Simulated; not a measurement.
**Geometry relaxation of CH$_{4}$BOS (charge +1) (part 2 of 2)**

Continued. System: CH$_{4}$BOS, charge +1. Method: RKS PBE-D4/def2-SVP.

## Trajectory as extended XYZ, continued
```
8
Properties=species:S:1:pos:R:3:forces:R:3 step=7 energy=-14634.66899
C    -1.0871    1.1266    0.9573    0.0927   0.2147   0.1012
S    -1.2952   -0.3558    0.2115   -0.1163   0.0059   0.0464
B     0.1462   -0.5456   -0.8804    0.3291  -0.0031   0.0693
O     1.5006   -0.4756   -0.3001    0.0917  -0.0187   0.2094
H    -0.1051    1.6319    1.0345   -0.1652  -0.0412   0.0038
H    -1.9944    1.7186    1.1868    0.0745  -0.1299  -0.0465
H     1.8154   -0.4653    0.6621   -0.2821   0.0147  -0.2734
H     2.2701   -0.4847   -0.9190   -0.0245  -0.0424  -0.1102
8
Properties=species:S:1:pos:R:3:forces:R:3 step=8 energy=-14634.67997
C    -1.1039    1.1456    0.9661   -0.0457   0.1467   0.0746
S    -1.2779   -0.3408    0.2130    0.0891   0.0976   0.0198
B     0.1722   -0.5261   -0.8864    0.0329   0.0133   0.0653
O     1.5216   -0.4856   -0.3124    0.1327  -0.0530   0.0730
H    -0.1409    1.6855    1.0427   -0.1391  -0.0668  -0.0100
H    -2.0332    1.6997    1.2139    0.1577  -0.1529  -0.0824
H     1.8224   -0.4784    0.6488   -0.1542   0.0141  -0.1203
H     2.2902   -0.5497   -0.9328   -0.0734   0.0009  -0.0199
8
Properties=species:S:1:pos:R:3:forces:R:3 step=9 energy=-14634.67843 accepted=F
C    -1.1437    1.1877    0.9900    0.1222  -0.0887   0.0097
S    -1.2066   -0.3075    0.2415   -0.2530   0.0635   0.0184
B     0.2078   -0.5030   -0.8943    0.1302   0.0568   0.0596
O     1.5664   -0.5378   -0.3493   -0.2446   0.0185   0.1163
H    -0.2240    1.7733    1.1332    0.0872   0.0401  -0.1022
H    -2.1057    1.6805    1.1952   -0.1262  -0.0446   0.0247
H     1.8386   -0.4900    0.6122    0.1054  -0.0379  -0.0586
H     2.3175   -0.6532   -0.9758    0.1787  -0.0076  -0.0679
8
Properties=species:S:1:pos:R:3:forces:R:3 step=10 energy=-14634.68781
C    -1.1183    1.1625    0.9880   -0.0117   0.0968  -0.0524
S    -1.2462   -0.3194    0.2224    0.0413  -0.0135  -0.0004
B     0.1919   -0.5010   -0.8882    0.0132   0.0207   0.0436
O     1.5430   -0.5206   -0.3245   -0.0741  -0.0066  -0.0522
H    -0.1834    1.7450    1.0452   -0.0289  -0.0239   0.0210
H    -2.0681    1.6756    1.2227    0.0319  -0.0576   0.0104
H     1.8252   -0.5034    0.6352    0.0111  -0.0074   0.0448
H     2.3065   -0.5886   -0.9481    0.0173  -0.0087  -0.0148
8
Properties=species:S:1:pos:R:3:forces:R:3 step=11 energy=-14634.69086
C    -1.1405    1.1964    0.9796   -0.0291  -0.0691   0.0400
S    -1.2122   -0.3004    0.2345    0.0057   0.0969   0.0444
B     0.2142   -0.4723   -0.8888    0.0383   0.0192  -0.0240
O     1.5657   -0.5509   -0.3360   -0.1249   0.0078  -0.0162
H    -0.2302    1.8140    1.0477   -0.0220  -0.0103  -0.0419
H    -2.1113    1.6439    1.2555    0.0328  -0.0200  -0.0351
H     1.8411   -0.5492    0.6256    0.0774  -0.0139   0.0080
H     2.3237   -0.6315   -0.9655    0.0219  -0.0107   0.0248
8
Properties=species:S:1:pos:R:3:forces:R:3 step=12 energy=-14634.69326
C    -1.1576    1.2144    0.9918   -0.0720  -0.0874  -0.0347
S    -1.1861   -0.2873    0.2498    0.0101   0.1720   0.0809
B     0.2310   -0.4353   -0.8848    0.0641  -0.0009  -0.0217
O     1.5829   -0.5682   -0.3429   -0.0841  -0.0014   0.0500
H    -0.2740    1.8734    1.0295   -0.0406  -0.0464  -0.0203
H    -2.1459    1.6228    1.2704    0.0756  -0.0278  -0.0115
H     1.8656   -0.6109    0.6177    0.0441   0.0006  -0.0698
H     2.3348   -0.6588   -0.9788    0.0027  -0.0088   0.0272
8
Properties=species:S:1:pos:R:3:forces:R:3 step=13 energy=-14634.69489
C    -1.1745    1.2318    0.9960   -0.0024  -0.2222  -0.1124
S    -1.1659   -0.2712    0.2566    0.0226   0.1909   0.1072
B     0.2482   -0.4014   -0.8810    0.0427  -0.0035  -0.0354
O     1.5955   -0.5828   -0.3462   -0.0001  -0.0274   0.1176
H    -0.3163    1.9197    1.0071    0.0346   0.0088   0.0040
H    -2.1670    1.5995    1.2950   -0.0734   0.0376   0.0312
H     1.8885   -0.6590    0.6115   -0.0139   0.0171  -0.1172
H     2.3420   -0.6865   -0.9862   -0.0100  -0.0013   0.0049
8
Properties=species:S:1:pos:R:3:forces:R:3 step=14 energy=-14634.69674
C    -1.2010    1.2577    1.0024   -0.0380  -0.1681  -0.1091
S    -1.1317   -0.2468    0.2700    0.0059   0.2246   0.1414
B     0.2743   -0.3604   -0.8772    0.0812  -0.0094  -0.0321
O     1.6173   -0.6124   -0.3553   -0.0102  -0.0211   0.0885
H    -0.3713    1.9842    0.9989   -0.0567  -0.0533   0.0141
H    -2.2103    1.5729    1.3197    0.0665   0.0074  -0.0085
H     1.9184   -0.7108    0.5968   -0.0243   0.0139  -0.0923
H     2.3547   -0.7344   -1.0026   -0.0243   0.0059  -0.0021
8
Properties=species:S:1:pos:R:3:forces:R:3 step=15 energy=-14634.69845
C    -1.2229    1.2773    1.0042   -0.0319  -0.1687  -0.0979
S    -1.1018   -0.2305    0.2887   -0.0360   0.2434   0.1335
B     0.2963   -0.3308   -0.8706    0.0200   0.0002  -0.0317
O     1.6305   -0.6367   -0.3624    0.0829  -0.0237   0.0544
H    -0.4132    2.0264    0.9996   -0.0736  -0.0560   0.0072
H    -2.2412    1.5588    1.3276    0.1024  -0.0081  -0.0160
H     1.9424   -0.7515    0.5830   -0.0337   0.0111  -0.0368
H     2.3604   -0.7630   -1.0174   -0.0301   0.0019  -0.0126
8
Properties=species:S:1:pos:R:3:forces:R:3 step=16 energy=-14634.69963
C    -1.2580    1.3060    1.0034   -0.0391  -0.1768  -0.0635
S    -1.0649   -0.2013    0.3070   -0.0114   0.2520   0.1384
B     0.3291   -0.2839   -0.8642    0.0780  -0.0156   0.0106
O     1.6557   -0.6699   -0.3709   -0.0036   0.0059  -0.0286
H    -0.4803    2.0880    0.9950   -0.0700  -0.0551   0.0036
H    -2.2818    1.5350    1.3548    0.1443  -0.0273  -0.0667
H     1.9797   -0.8072    0.5656   -0.0437   0.0023   0.0128
H     2.3710   -0.8166   -1.0380   -0.0546   0.0146  -0.0065
8
Properties=species:S:1:pos:R:3:forces:R:3 step=17 energy=-14634.70064
C    -1.2637    1.3098    1.0115   -0.0521  -0.1248  -0.1057
S    -1.0467   -0.1973    0.3274   -0.0334   0.2169   0.0946
B     0.3380   -0.2667   -0.8575    0.0743  -0.0305   0.0321
O     1.6620   -0.6735   -0.3740    0.0196  -0.0071  -0.0146
H    -0.5010    2.1052    0.9919   -0.0439  -0.0470   0.0169
H    -2.2946    1.5321    1.3426    0.1195  -0.0337  -0.0082
H     1.9864   -0.8358    0.5586   -0.0442   0.0159  -0.0097
H     2.3701   -0.8238   -1.0477   -0.0399   0.0104  -0.0054
8
Properties=species:S:1:pos:R:3:forces:R:3 step=18 energy=-14634.69976 accepted=F
C    -1.2651    1.3099    0.9890   -0.0689   0.3106   0.2111
S    -1.0409   -0.1884    0.3348    0.0199  -0.2937  -0.1406
B     0.3397   -0.2592   -0.8554    0.0421  -0.0061  -0.0227
O     1.6594   -0.6670   -0.3714    0.0631  -0.0548   0.0716
H    -0.5009    2.1036    0.9846   -0.0612  -0.0087  -0.0154
H    -2.2852    1.5177    1.3547    0.0619   0.0153  -0.0256
H     1.9780   -0.8450    0.5620   -0.0404   0.0302  -0.0682
H     2.3656   -0.8217   -1.0455   -0.0165   0.0072  -0.0103
8
Properties=species:S:1:pos:R:3:forces:R:3 step=19 energy=-14634.70254
C    -1.2658    1.3108    1.0029   -0.0351   0.0345   0.0083
S    -1.0436   -0.1909    0.3283    0.0084   0.0039  -0.0032
B     0.3423   -0.2634   -0.8568    0.0166  -0.0052   0.0094
O     1.6616   -0.6763   -0.3737    0.0183  -0.0088   0.0070
H    -0.5057    2.1077    0.9899   -0.0269  -0.0202   0.0041
H    -2.2909    1.5252    1.3503    0.0561  -0.0134  -0.0109
H     1.9837   -0.8377    0.5596   -0.0236   0.0079  -0.0030
H     2.3689   -0.8255   -1.0477   -0.0139   0.0013  -0.0117
8
Properties=species:S:1:pos:R:3:forces:R:3 step=20 energy=-14634.70303
C    -1.2799    1.3265    1.0018    0.0043  -0.0313  -0.0011
S    -1.0180   -0.1730    0.3389   -0.0029  -0.0081   0.0091
B     0.3608   -0.2407   -0.8503    0.0356   0.0019  -0.0105
O     1.6720   -0.6923   -0.3788   -0.0133   0.0048  -0.0250
H    -0.5421    2.1419    0.9904    0.0103   0.0130  -0.0072
H    -2.3057    1.5042    1.3584   -0.0280   0.0228   0.0134
H     1.9930   -0.8636    0.5520    0.0062  -0.0039   0.0100
H     2.3704   -0.8530   -1.0596   -0.0121   0.0009   0.0114
8
Properties=species:S:1:pos:R:3:forces:R:3 step=21 energy=-14634.70319
C    -1.2843    1.3294    1.0025   -0.0037  -0.0049  -0.0007
S    -1.0110   -0.1694    0.3436    0.0081  -0.0122   0.0018
B     0.3671   -0.2316   -0.8486    0.0227   0.0006  -0.0024
O     1.6754   -0.6953   -0.3799   -0.0170   0.0025  -0.0087
H    -0.5531    2.1512    0.9856    0.0030   0.0006  -0.0015
H    -2.3107    1.5008    1.3625   -0.0091   0.0124   0.0057
H     1.9959   -0.8761    0.5495    0.0027   0.0000  -0.0012
H     2.3712   -0.8589   -1.0625   -0.0067   0.0009   0.0070
```

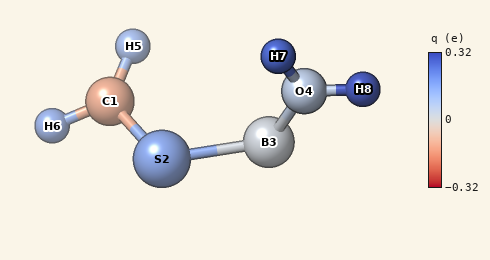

Mulliken charges, as the colour of each atom (ball-and-stick view, seen at a tilt; atoms are numbered from 1 in the order of the input). By element: C −0.14, S +0.17, B +0.02, O +0.06 and H +0.15 to +0.30 e.

The run was set up as follows.

## The input
```yaml
crystal:
  periodic: [false, false, false]
  atoms:
    - {symbol: C, position_ang: [-0.922677, 0.993118, 0.888533]}
    - {symbol: S, position_ang: [-1.427844, -0.154817, -0.126479]}
    - {symbol: B, position_ang: [0.247143, -0.885491, -0.788145]}
    - {symbol: O, position_ang: [1.320570, -0.315808, -0.288901]}
    - {symbol: H, position_ang: [0.135126, 1.188027, 1.053353]}
    - {symbol: H, position_ang: [-1.665188, 1.584944, 1.419192]}
    - {symbol: H, position_ang: [1.383131, 0.382900, 0.381019]}
    - {symbol: H, position_ang: [2.180204, -0.642813, -0.585866]}
basis:
  gaussian: {orbitals: def2-SVP}
total_charge: 1
hamiltonian: {xc: pbe, dispersion: d4}
relax: {f_tol: 0.03, max_steps: 250}
```

Launched with:
```bash
dft run in.yaml --threads 2 --pin off --events-out ev --progress --plain --max-ram 4352MiB
```

## Key numbers

- outcome: converged
- total energy: −14634.7032 eV
- mean-field energy: −14634.5767 eV
- dispersion energy: −0.1266 eV
- SCF solution under orbital rotations: stable
- largest force (length of the vector) at the end: 0.023 eV/Å
- hardware: 2 threads of Arm Neoverse V2, 23 GiB of memory available, shared host
- wall time: 25 s (CPU time 46 s)
- peak memory: 0.14 GiB
